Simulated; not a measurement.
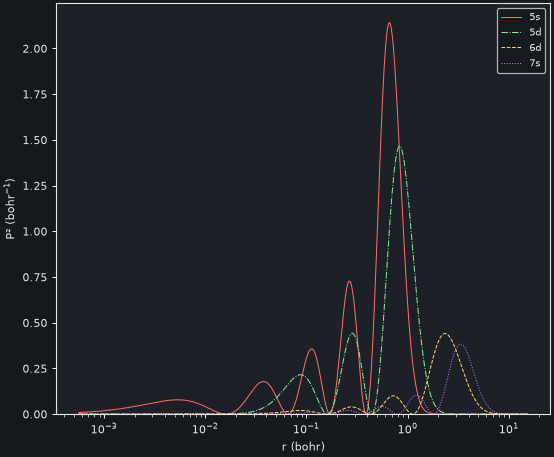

The Th⁺ ion in the configuration [Rn] 6d1 7s2. All numbers are computed, not measured: scalar-relativistic Kohn-Sham, PBE, spin-unpolarised, spherical densities, finite nucleus (the in-house radial solver).

The plot shows the radial probability densities P² of 6d, 5s, 5d and 7s.

Q: Read the plot.

Answer: 5s: outer maximum at 0.660 bohr, ⟨r⟩ = 0.698 bohr, 4 nodes, eigenvalue −290.4 eV; 5d: outer maximum at 0.834 bohr, ⟨r⟩ = 0.929 bohr, 2 nodes, eigenvalue −98.5 eV; 6d: outer maximum at 2.35 bohr, ⟨r⟩ = 2.85 bohr, 3 nodes, eigenvalue −9.53 eV; 7s: outer maximum at 3.35 bohr, ⟨r⟩ = 3.72 bohr, 6 nodes, eigenvalue −10.1 eV.

Cost: the run behind this needed 0.19 s on one thread (processor not recorded).
